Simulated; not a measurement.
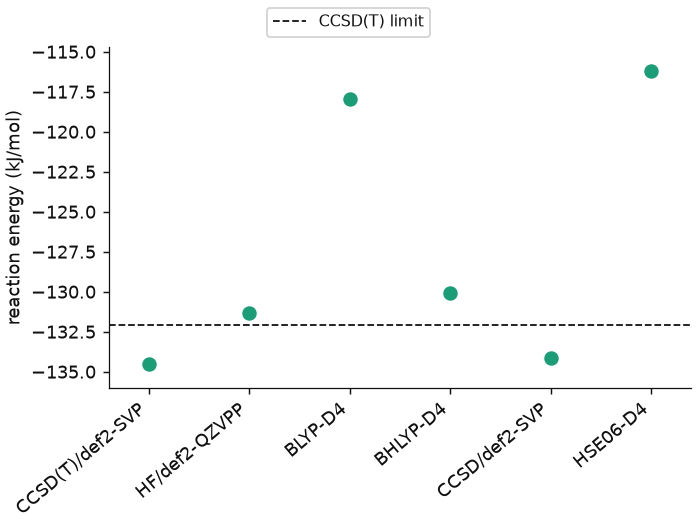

Electronic reaction energy of AlBN₂H₆ (N[B](N)[AlH2]) + CH₅BFN (CB(N)F) → CH₆AlBFN (CB(F)[NH][AlH2]) + BN₂H₅ (NBN) (SMILES in brackets) at several levels (functionals in def2-TZVPP unless a basis is named), isolated molecules at PBE0-D4 triple-zeta geometries, minima by their frequencies, no zero-point or thermal terms. The line is frozen-core CCSD(T) at the basis limit (MP2 extrapolated from triple and quadruple zeta, plus CCSD(T) less MP2 in a smaller set). The distance of CCSD(T)/def2-SVP and CCSD/def2-SVP to the limit includes basis error.

Which level comes closest to the line (CCSD(T) limit), and which misses most?

Closest HF/def2-QZVPP (−131.3 kJ/mol), against −132.1 kJ/mol; farthest HSE06-D4 (−116.2 kJ/mol).

Give the values.

| level | kJ/mol | less CCSD(T) limit |
| --- | --- | --- |
| CCSD(T)/def2-SVP | −134.5 | −2.5 |
| HF/def2-QZVPP | −131.3 | 0.7 |
| BLYP-D4 | −118.0 | 14.1 |
| BHLYP-D4 | −130.1 | 2.0 |
| CCSD/def2-SVP | −134.1 | −2.1 |
| HSE06-D4 | −116.2 | 15.9 |
| CCSD(T) limit | −132.1 | 0.0 |

Note: one conformer of each flexible molecule.
